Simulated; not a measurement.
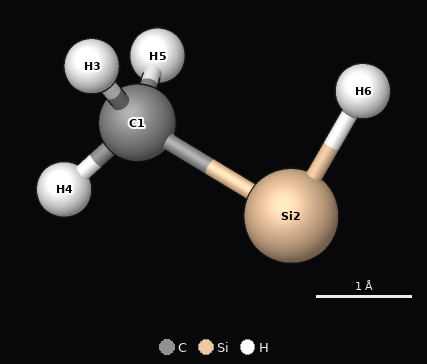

*The structure (ball-and-stick view, seen at a tilt; atoms are numbered from 1 in the order of the input).*

Bond lengths as drawn: C–H 1.11 Å, C–Si 1.99 Å and H–Si 1.57 Å.

## Run report: CH4Si (charge −1), single-point calculation

The run: single-point calculation of CH4Si, charge −1, multiplicity 2. Method and program: HF/def2-TZVPP, UHF.

The geometry was optimised with r2SCAN/def2-SVP.

## The input
```yaml
crystal:
  periodic: [false, false, false]
  atoms:
    - {symbol: C, position_ang: [-0.116798, -0.352195, -0.385425]}
    - {symbol: Si, position_ang: [0.964481, 0.224187, 1.187192]}
    - {symbol: H, position_ang: [-1.196902, -0.455479, -0.154464]}
    - {symbol: H, position_ang: [0.219719, -1.338068, -0.761478]}
    - {symbol: H, position_ang: [-0.047284, 0.351154, -1.240478]}
    - {symbol: H, position_ang: [0.176885, 1.570501, 1.354653]}
basis:
  gaussian:
    orbitals: def2-TZVPP
total_charge: -1
hamiltonian:
  xc: hf
magnetization:
  spin_polarized: true
  initial_magnetization: 1
```

Machine: 1 thread of Arm Neoverse V2, 112 GiB of memory available, shared host.

Command:
```bash
dft run in.yaml --threads 1 --pin off --max-ram 3480MiB --events-out events.jsonl --progress --plain --runs-dir runs
```

## Output
```
Functional definition: HF
  name "HF"
  exchange = exact_x
  correlation = 0
802 factors; their error is unknown
mean field evaluation 1: about -8953.6874 eV, gradient 1.1e1 eV
mean field evaluation 2: about -8954.7489 eV, gradient 3.6e0 eV
mean field evaluation 4: about -8954.9055 eV, gradient 5.2e-1 eV
mean field evaluation 8: about -8955.0297 eV, gradient 2.0e-1 eV
mean field -8955.02996373 eV, -329.0912812296 hartree, gradient 1.8e-5 eV, S^2 0.778585; 0 other end points of the search recorded, 0 dependent functions left out
reference -8955.02996373 eV, -329.0912812296 hartree; 13, 12 occupied and 116, 117 virtual orbitals, 802 factors
Total energy: -8955.02996373 eV, -329.0912812296 hartree
```

## Results in brief

| quantity | value |
| --- | --- |
| outcome | converged |
| total energy | −329.091281 hartree |
| basis functions | 129 |
| ⟨S²⟩ | 0.779 |
| SCF solution under orbital rotations | stable |
| wall time | 1.4 s |
| peak memory | 0.19 GiB |
